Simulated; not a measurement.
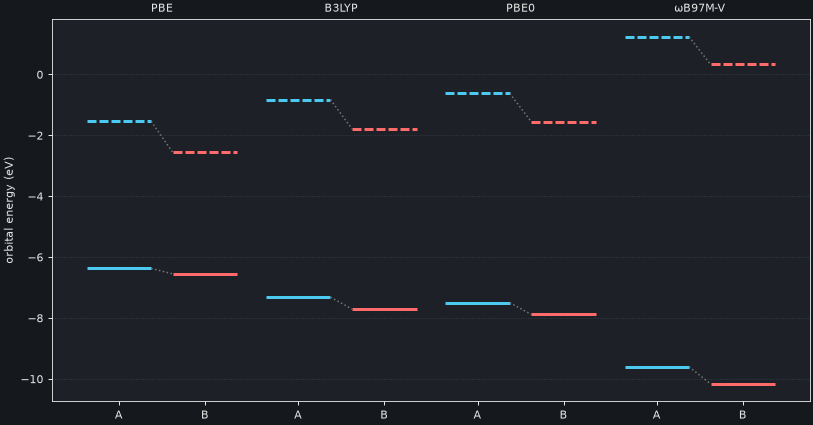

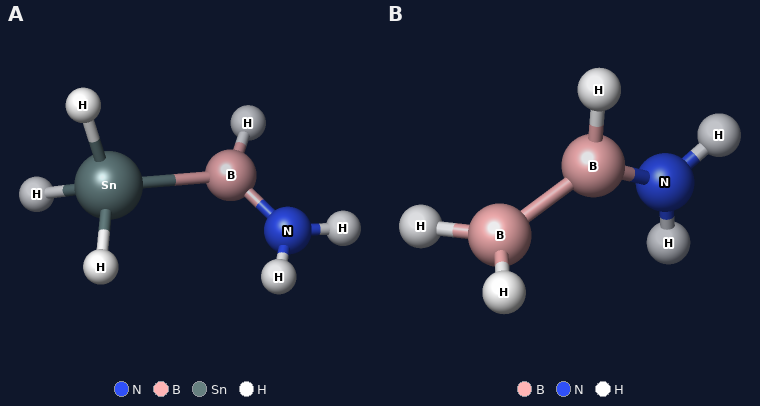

One change: A, BSnNH₆ (SMILES N[BH][SnH3]), becomes B, B₂NH₅ (SMILES BBN). SnH₃ on B is replaced by BH₂. HOMO (solid) and LUMO (dashed) computed in def2-TZVPP at PBE0-D4/def2-TZVP geometries, both minima by their frequencies, gas phase. Empty levels above zero depend strongly on the basis.

> What does the change do to HOMO and LUMO?

PBE: the HOMO falls by 0.18 eV, the LUMO falls by 1.02 eV, and the separation goes from 4.83 to 3.99 eV. B3LYP: the HOMO falls by 0.39 eV, the LUMO falls by 0.96 eV, and the separation goes from 6.49 to 5.92 eV. PBE0: the HOMO falls by 0.39 eV, the LUMO falls by 0.93 eV, and the separation goes from 6.87 to 6.33 eV. ωB97M-V: the HOMO falls by 0.56 eV, the LUMO falls by 0.91 eV, and the separation goes from 10.84 to 10.49 eV.

> Do the functionals agree on the effect?

They agree on the direction for both levels; the HOMO shift lies between −0.56 and −0.18 eV and the LUMO shift between −1.02 and −0.91 eV, while the separations themselves differ by up to 6.5 eV between functionals.

Caveats: core potentials past krypton; spin-orbit coupling is left out, and with Sn it can shift these values.
